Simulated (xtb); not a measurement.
## Optimise calculation, with input and output: CH6BFGe

CH6BFGe, multiplicity 2, SMILES C[B](F)[GeH3], set up with GFN2-xTB (xtb 6.7.1 later snapshot).

The input holds or restrains some coordinates. The geometry comes from this level: PBE0-D4/def2-TZVP.

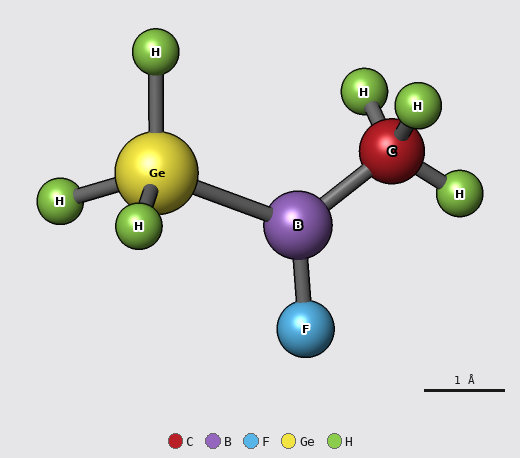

*The structure as given in the input (ball-and-stick view, seen at a tilt). Sticks mark near contacts.*

Bond lengths as drawn: B–C 1.56 Å, B–F 1.33 Å, B–Ge 2.09 Å, C–H 1.09 to 1.10 Å and Ge–H 1.54 Å.

### Input (input.xyz)
```
10

C     -0.23080000     1.09240000    -1.16610000
B      0.46500000    -0.15390000    -0.54850000
F      1.40980000    -0.78170000    -1.24040000
Ge     0.01670000    -0.94430000     1.33290000
H     -0.13440000     1.94990000    -0.49060000
H      0.15450000     1.36600000    -2.15050000
H     -1.30950000     0.91150000    -1.24290000
H     -0.45740000    -2.40520000     1.21930000
H     -1.09000000    -0.14660000     2.04690000
H      1.25920000    -0.93930000     2.24300000
```

### File detailed.inp
```
$constrain
   force constant=0.5
   dihedral: 9, 4, 2, 3, -89.9
$end
```

Machine: 1 thread of Arm Neoverse V2, 24 GiB of memory available, shared host.

Launched with:
```bash
xtb input.xyz -o vtight -I detailed.inp -c 0 -u 1 > xtb.out 2> xtb.err
```

### The program's output
```
* xtb version 6.7.1
   ID    Z sym.   atoms
    1    6 C      1
    2    5 B      2
    3    9 F      3
    4   32 Ge     4
    5    1 H      5-10
constraining angle 9 4 2 3 to  -89.9000000°, actual value: -179.8751933°

           -------------------------------------------------
          |                Calculation Setup                |
           -------------------------------------------------

          program call               : xtb input.xyz -o vtight -I detailed.inp -c 0 -u 1
          coordinate file            : input.xyz
          omp threads                :                     1

########################################################################
[ERROR] Program stopped due to fatal error
-1- Assigned number of unpaired electrons (flag '--uhf <int>' or <int> in file '.UHF') is not consistent with the total number of electrons
########################################################################
```

### Standard error
```
ERROR STOP
Error termination. Backtrace:
abnormal termination of xtb
```

### What the run reported

| quantity | value |
| --- | --- |
| outcome | refused by the program |

### What went wrong

Some settings of this run were drawn to be unusual or wrong (unpaired set to 1 (from 0)). The program refused the input.

The xtb run behind this (10 atoms in its input) lasted 0.03 s of wall time on one thread of Arm Neoverse V2. The machine was shared with other jobs.
